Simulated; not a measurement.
# Li on Y(0001): the work function

The potential energy of an electron, averaged over planes parallel to the surface, for a clean slab of Y(0001) and one with Li on its upper face (PBE-D3(BJ)). Zero is each slab's Fermi level.

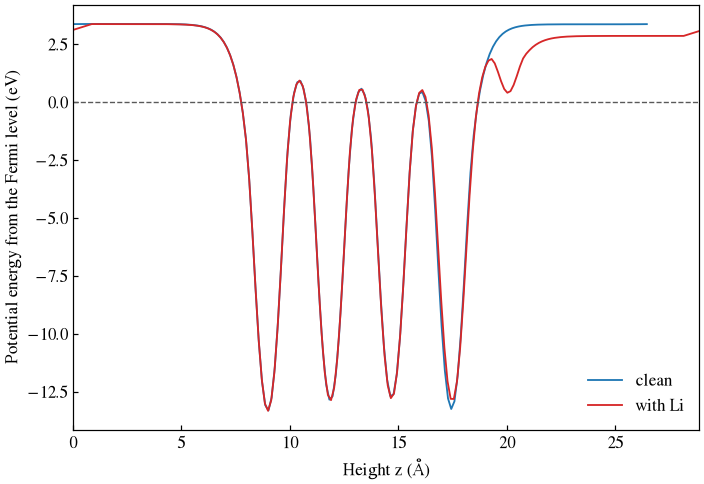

There is one Li atom to 23.1 Å² of surface. Li lowers the work function of the covered face from 3.36 to 2.85 eV; the bare lower face of the same slab stays at 3.36 eV. A drop means that the layer carries a dipole with its positive end outwards, of 0.06 e Å for each adsorbate. The slopes at the cell's edges are the counter-step of the dipole correction.

Unless a measurement is named, the values are calculated.

What the underlying runs cost (PBE-D3(BJ), cutoff 420 eV), all on 4 threads of Arm Neoverse V2, shared host:

| run | formula | atoms | k-mesh | wall time |
| --- | --- | --- | --- | --- |
| relaxation of atoms | Y | 4 | 10×10×1 | 6 s |
| relaxation of atoms and DOS | LiY8 | 18 | 5×5×1 | 4.5 min |
